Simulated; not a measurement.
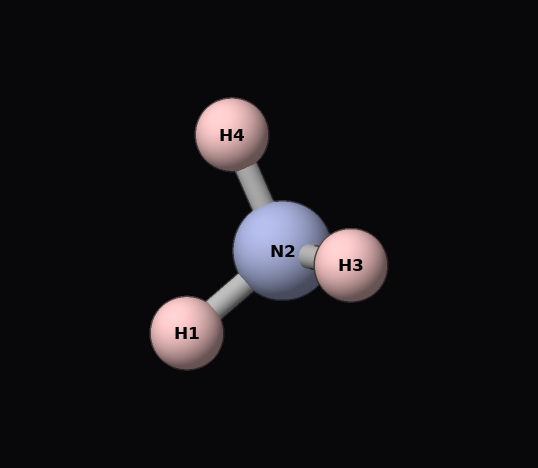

The questions are on Mulliken charges. The computed structure is the end point of a PBE0-D4/def2-TZVP optimisation. Method: RKS PBE0-D4/def2-TZVP.

List the Mulliken charges.

| atom | value (e) |
| --- | --- |
| H1 | 0.23 |
| N2 | −0.70 |
| H3 | 0.23 |
| H4 | 0.23 |

Mulliken values depend strongly on the basis set and can even reverse the polarity of a bond.

Cost: the PBE0-D4/def2-TZVP relaxation behind this (4 atoms in its input) took 0.75 s on 4 threads of Arm Neoverse V1. The host was shared, so the time is rough. The program was a development build.
